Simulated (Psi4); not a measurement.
# TaCl5 (tantalum pentachloride): CAM-B3LYP/def2-TZVP (density fitting, core potential)

What is the vertical ionisation energy of TaCl5 (tantalum pentachloride) at CAM-B3LYP/def2-TZVP (density fitting, core potential)? The job is set up through a Python script.

The results are computed with Psi4 1.11.

1 further run of the same task is left out (it didn't finish).

## 1. The structure to begin with

TaCl5: 6 atoms, total charge 0, spin state singlet. As SMILES, `Cl[Ta](Cl)(Cl)(Cl)Cl`. Geometry: relaxed at PBE0-D4/def2-TZVP.

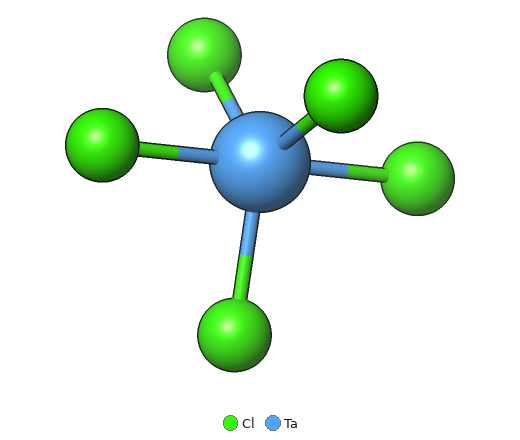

Viewed from a chosen angle; chlorine green, tantalum blue.

## 2. A single-point energy at CAM-B3LYP/def2-TZVP (density fitting, core potential)

Input file cl5ta.xyz:

```xyz
6
Cl5Ta
Cl    -0.945870    -1.732280     1.129070
Ta    -0.000010     0.000020     0.000000
Cl     0.088620    -1.299730    -1.919800
Cl    -0.088890     1.299790     1.919770
Cl     2.262070     0.225440    -0.048090
Cl    -1.315920     1.506750    -1.080940
```

Input file job.py:

```python
import psi4

psi4.set_memory(2200000000)
psi4.set_num_threads(1)
psi4.core.set_output_file('cl5ta.out', False)

with open('cl5ta.xyz') as f:
    atoms = ''.join(f.readlines()[2:])
geom = psi4.geometry('0 1\n' + atoms + 'symmetry c1')

psi4.set_options({
    'puream': True,
    'e_convergence': 1e-09,
    'd_convergence': 1e-08,
    'scf_type': 'df',
    'dft_radial_points': 99,
    'dft_spherical_points': 590,
})

energy_value, wavefunction = psi4.energy("cam-b3lyp/def2-TZVP", return_wfn=True)
print('E =', round(energy_value, 9))
```

The run is started by

```
python job.py
```

cl5ta.out, cut to the lines that bear on the results:

```text
[...]
    !!!  WARNING: ECP capability is in beta. Please check occupations closely.  !!!
[...]
  Running in c1 symmetry.
[...]
  Nuclear repulsion =  687.025809757522211
[...]
  Multiplicity = 1
[...]
  Nalpha       = 49
  Nbeta        = 49
[...]
    Number of basis functions: 225
[...]
   @DF-RKS iter   1: -2358.15961827234014   -1.20061e-01   3.66705e-03 ADIIS/DIIS
[...]
   @DF-RKS iter  12: -2358.41730672799486   -1.72804e-11   6.15280e-09 DIIS
[...]
    Orbital Energies [Eh]
    ---------------------
    Doubly Occupied:
       1A   -101.625157     2A   -101.625141     3A   -101.625137
       4A   -101.600716     5A   -101.600710     6A     -9.560320
       7A     -9.560306     8A     -9.560299     9A     -9.536173
      10A     -9.536163    11A     -7.318824    12A     -7.318807
      13A     -7.318804    14A     -7.316557    15A     -7.316542
      16A     -7.316539    17A     -7.315337    18A     -7.315322
      19A     -7.315319    20A     -7.293872    21A     -7.293868
      22A     -7.292178    23A     -7.292178    24A     -7.292175
      25A     -7.292175    26A     -2.956907    27A     -1.689212
      28A     -1.689210    29A     -1.685759    30A     -0.943627
      31A     -0.924117    32A     -0.924105    33A     -0.911762
      34A     -0.897509    35A     -0.517629    36A     -0.503556
[...]
  @DF-RKS Final Energy: -2358.41730672799486
   => Energetics <=
    Nuclear Repulsion Energy =            687.0258097575222109
    One-Electron Energy =               -4643.3085535714935759
    Two-Electron Energy =                1710.8058182460588341
    DFT Exchange-Correlation Energy =    -112.9403811600821541
    Empirical Dispersion Energy =           0.0000000000000000
    VV10 Nonlocal Energy =                  0.0000000000000000
    Total Energy =                      -2358.4173067279944007
[...]
 Multipole Moments:
 ------------------------------------------------------------------------------------
     Multipole            Electronic (a.u.)      Nuclear  (a.u.)        Total (a.u.)
 ------------------------------------------------------------------------------------
 L = 1.  Multiply by 2.5417464519 to convert [e a0] to [Debye]
 Dipole X            :         -0.0006469            0.0008354            0.0001885
 Dipole Y            :          0.0018532           -0.0018101            0.0000431
 Dipole Z            :         -0.0001116            0.0001392            0.0000277
 Magnitude           :                                                    0.0001953
[...]
```

The script printed:

```text
E = -2358.417306728
```

Wall time 72 s (1 thread of Intel Xeon Platinum 8259CL at 2.50GHz (Skylake/Cascade Lake), shared host); peak memory 1.9 GiB.

## 3. The doublet cation

Input file run.py:

```python
import psi4

psi4.set_memory(2200000000)
psi4.set_num_threads(1)
psi4.core.set_output_file('run.log', False)

mol = psi4.geometry("""
1 2
Cl    -0.945870    -1.732280     1.129070
Ta    -0.000010     0.000020     0.000000
Cl     0.088620    -1.299730    -1.919800
Cl    -0.088890     1.299790     1.919770
Cl     2.262070     0.225440    -0.048090
Cl    -1.315920     1.506750    -1.080940
symmetry c1
no_reorient
no_com
""")

options = {'basis': 'def2-TZVP', 'reference': 'uks', 'puream': True, 'e_convergence': 1e-09, 'd_convergence': 1e-08, 'scf_type': 'df', 'dft_radial_points': 99, 'dft_spherical_points': 590, 'maxiter': 100}
psi4.set_options(options)

E, wfn = psi4.energy("cam-b3lyp", return_wfn=True)
psi4.oeprop(wfn, "WIBERG_LOWDIN_INDICES", "QUADRUPOLE", "MAYER_INDICES", title="CAM-B3LYP")
print(f'total energy {E:.8f} hartree = {E * 27.211386:.5f} eV')
```

The run is started by

```
python run.py
```

run.log, cut to the lines that bear on the results:

```text
[...]
    !!!  WARNING: ECP capability is in beta. Please check occupations closely.  !!!
[...]
  Running in c1 symmetry.
[...]
  Nuclear repulsion =  687.025809757522211
[...]
  Multiplicity = 2
[...]
  Nalpha       = 49
  Nbeta        = 48
[...]
    Number of basis functions: 225
[...]
   @DF-UKS iter   1: -2357.74927967553413    2.36332e-01   3.46495e-03 ADIIS/DIIS
[...]
   @DF-UKS iter  47: -2358.00078534480463   -2.78760e-10   4.89138e-09 DIIS
[...]
   @S^2 Observed:                7.657657282E-01
[...]
  @DF-UKS Final Energy: -2358.00078534480463
   => Energetics <=
    Nuclear Repulsion Energy =            687.0258097575222109
    One-Electron Energy =               -4624.0067416421952657
    Two-Electron Energy =                1691.6899031978875882
    DFT Exchange-Correlation Energy =    -112.7097566580191597
    Empirical Dispersion Energy =           0.0000000000000000
    VV10 Nonlocal Energy =                  0.0000000000000000
    Total Energy =                      -2358.0007853448046262
[...]
 Multipole Moments:
 ------------------------------------------------------------------------------------
     Multipole            Electronic (a.u.)      Nuclear  (a.u.)        Total (a.u.)
 ------------------------------------------------------------------------------------
 L = 1.  Multiply by 2.5417464519 to convert [e a0] to [Debye]
 Dipole X            :         -0.2445888            0.0000756           -0.2445132
 Dipole Y            :         -0.4302700           -0.0004724           -0.4307424
 Dipole Z            :          0.2782409            0.0003213            0.2785621
 Magnitude           :                                                    0.5682628
 L = 2.  Multiply by 1.3450342976 to convert [e a0^2] to [Debye ang]
 Quadrupole XX       :       -527.4461326          471.0360537          -56.4100789
 Quadrupole XY       :          4.9997206           -3.9466411            1.0530795
[...]
```

On the terminal:

```text
total energy -2358.00078534 hartree = -64164.46956 eV
```

Run time: 6.3 min. Hardware: 1 thread of Intel Xeon Platinum 8259CL at 2.50GHz (Skylake/Cascade Lake), shared host; peak memory 1.9 GiB.

## 4. Summary of results

Level: CAM-B3LYP/def2-TZVP (density fitting, core potential).

| quantity | value |
| --- | --- |
| singlet TaCl5: total energy | -2358.41731 Eh |
| singlet TaCl5: dipole moment | 0.00 D |
| singlet TaCl5: HOMO energy | -10.51 eV |
| singlet TaCl5: LUMO energy | -2.70 eV |
| singlet TaCl5: HOMO–LUMO gap | 7.81 eV |
| doublet cation: total energy | -2358.00079 Eh |
| doublet cation: HOMO energy (highest over α and β) | -15.13 eV |
| doublet cation: LUMO energy (lowest over α and β) | -12.16 eV |
| doublet cation: ⟨S²⟩ | 0.766 |
| vertical ionisation energy (to the doublet cation) | 11.334 eV |

**Reading.** The vertical ionisation energy comes to 11.33 eV (261 kcal/mol). The negative HOMO energy of the first species, 10.51 eV, lies 0.82 eV below that difference.
